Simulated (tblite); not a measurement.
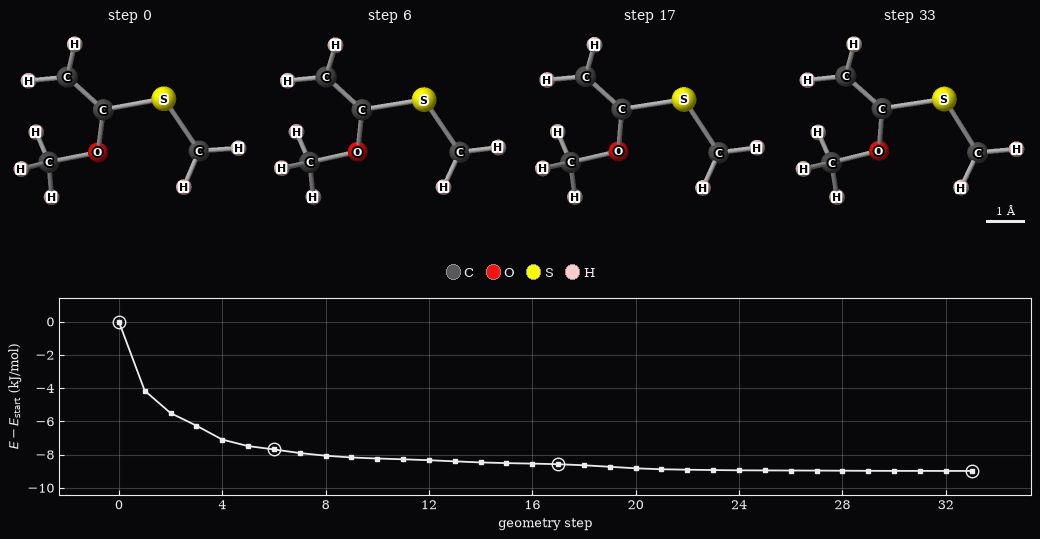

Frames of a relaxation of C$_{4}$H$_{8}$OS, marked on the history of the run. A ball-and-stick model, seen at a tilt.

Level of theory: tblite 0.8.0, GFN2-xTB geometry optimisation, gas phase. 

What happens along the run?

Answer. The largest move after the best rigid fit is that of an H atom, 0.15 Å. Largest moves by element: H 0.15 Å, C 0.07 Å, O 0.06 Å, S 0.02 Å. Among the contacts that change: C–S 1.749 → 1.774 Å, C–O 1.431 → 1.408 Å, C–O 1.378 → 1.356 Å, C–H 1.103 → 1.085 Å. Among the angles between lasting bonds that change: O–C–S 116.0° → 111.6°, S–C–H 109.1° → 105.8°, C–C–S 117.3° → 120.2°. After 33 geometry steps the energy has fallen by 8.98 kJ/mol. From step 0 to 6: an H atom moves most (0.05 Å), energy −7.69 kJ/mol. From step 6 to 17: an H atom moves most (0.04 Å), energy −0.89 kJ/mol. From step 17 to 33: an H atom moves most (0.06 Å), energy −0.41 kJ/mol.

```json
{"step": "0", "E − E(0), kJ/mol": "0.00"}
{"step": "1", "E − E(0), kJ/mol": "-4.15"}
{"step": "2", "E − E(0), kJ/mol": "-5.50"}
{"step": "3", "E − E(0), kJ/mol": "-6.26"}
{"step": "4", "E − E(0), kJ/mol": "-7.09"}
{"step": "5", "E − E(0), kJ/mol": "-7.48"}
{"step": "6", "E − E(0), kJ/mol": "-7.69"}
{"step": "7", "E − E(0), kJ/mol": "-7.90"}
{"step": "8", "E − E(0), kJ/mol": "-8.06"}
{"step": "9", "E − E(0), kJ/mol": "-8.17"}
{"step": "10", "E − E(0), kJ/mol": "-8.23"}
{"step": "11", "E − E(0), kJ/mol": "-8.28"}
{"step": "12", "E − E(0), kJ/mol": "-8.34"}
{"step": "14", "E − E(0), kJ/mol": "-8.47"}
{"step": "15", "E − E(0), kJ/mol": "-8.51"}
{"step": "16", "E − E(0), kJ/mol": "-8.54"}
{"step": "17", "E − E(0), kJ/mol": "-8.58"}
{"step": "18", "E − E(0), kJ/mol": "-8.64"}
{"step": "20", "E − E(0), kJ/mol": "-8.82"}
{"step": "21", "E − E(0), kJ/mol": "-8.88"}
{"step": "22", "E − E(0), kJ/mol": "-8.91"}
{"step": "23", "E − E(0), kJ/mol": "-8.93"}
{"step": "25", "E − E(0), kJ/mol": "-8.95"}
{"step": "26", "E − E(0), kJ/mol": "-8.95"}
{"step": "27", "E − E(0), kJ/mol": "-8.96"}
{"step": "28", "E − E(0), kJ/mol": "-8.97"}
{"step": "29", "E − E(0), kJ/mol": "-8.97"}
{"step": "31", "E − E(0), kJ/mol": "-8.98"}
{"step": "32", "E − E(0), kJ/mol": "-8.98"}
{"step": "33", "E − E(0), kJ/mol": "-8.98"}
```
